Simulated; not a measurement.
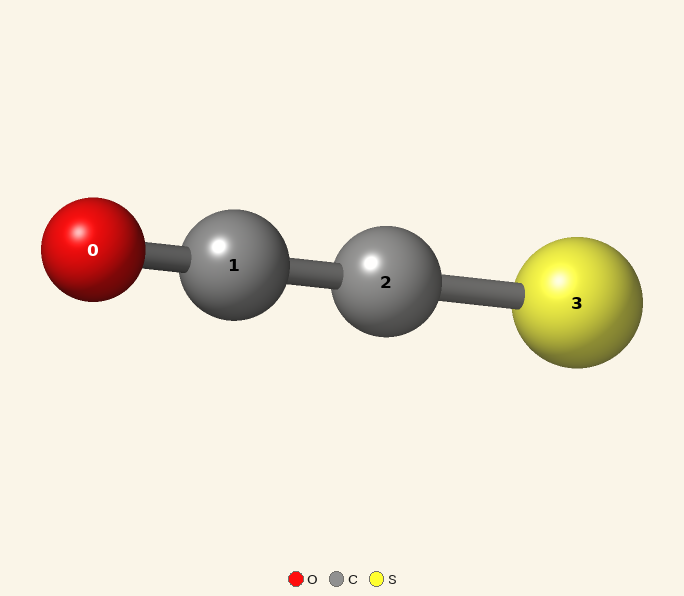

The picture shows the input geometry. Atoms are numbered from 0, in the order of the input.

The calculation was set up as follows.

```yaml
crystal:
  periodic: [false, false, false]
  atoms:
    - {symbol: O, position_ang: [1.236690, -0.637400, 1.311600]}
    - {symbol: C, position_ang: [0.477290, -0.245850, 0.506130]}
    - {symbol: C, position_ang: [-0.342210, 0.177490, -0.363100]}
    - {symbol: S, position_ang: [-1.371780, 0.705750, -1.454620]}
basis:
  gaussian: {orbitals: def2-TZVP}
hamiltonian: {xc: pbe0, dispersion: d4}
relax: {f_tol: 0.005, max_steps: 200}
```

It was started with:

```sh
dft run in.yaml --threads 2 --pin off --events-out ev --progress --plain --max-ram 4352MiB
```

Result (its end):

```
mean field -14946.83250282 eV, -549.2859631518 hartree, gradient 1.0e-7 eV, S^2 0.000000; 3 other end points of the search recorded, 0 dependent functions left out
the calculation of the forces begins
reference -14946.83252397 eV, -549.2859639290 hartree; 18, 18 occupied and 112, 112 virtual orbitals, 782 factors
Total energy: -14946.89825943 eV, -549.2883796625 hartree
Atom 0 at     1.236611    -0.637223     1.311492 Å, force    -0.000882     0.001213    -0.001024 eV/Å
Atom 1 at     0.479540    -0.247140     0.508534 Å, force    -0.000086    -0.001064    -0.000174 eV/Å
Atom 2 at    -0.350870     0.181824    -0.372252 Å, force     0.000347    -0.000109     0.000743 eV/Å
Atom 3 at    -1.365292     0.702529    -1.447765 Å, force     0.000621    -0.000040     0.000454 eV/Å
Dipole moment:    -0.130365     0.066833    -0.138243 e Å
```

Timing: the PBE0-D4/def2-TZVP relaxation behind this (4 atoms in its input) took 2.1 min (wall time) on 2 threads of Intel Xeon 6975P-C. The host was shared, so the time is rough. The program was a development build.
